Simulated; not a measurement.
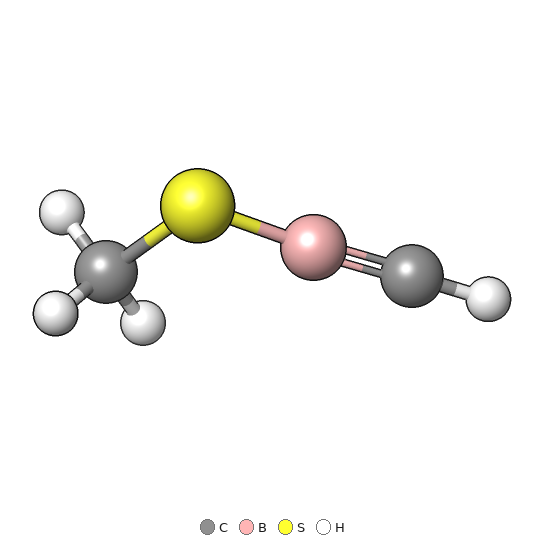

The picture shows a molecular structure as a ball-and-stick model. Multiple sticks mark multiple bonds (one Kekulé form).

The species has charge +1 and is a spin singlet. The geometry was computed by an optimisation with PBE0-D4/def2-TZVP. No frequency run is at hand to confirm it as a minimum.

What does the picture show?

The species is C₂H₄BS⁺. Its SMILES string is `[CH+]=BSC`. It has no ring. The point group is Cs. Coordination: 1 C linear; 1 B linear; 1 S bent; 1 C tetrahedral.

Cost: the PBE0-D4/def2-TZVP relaxation behind this (8 atoms in its input) took 44 s of wall time on 2 threads of Arm Neoverse V1. The host was shared, so the time is rough. The program was a development build.
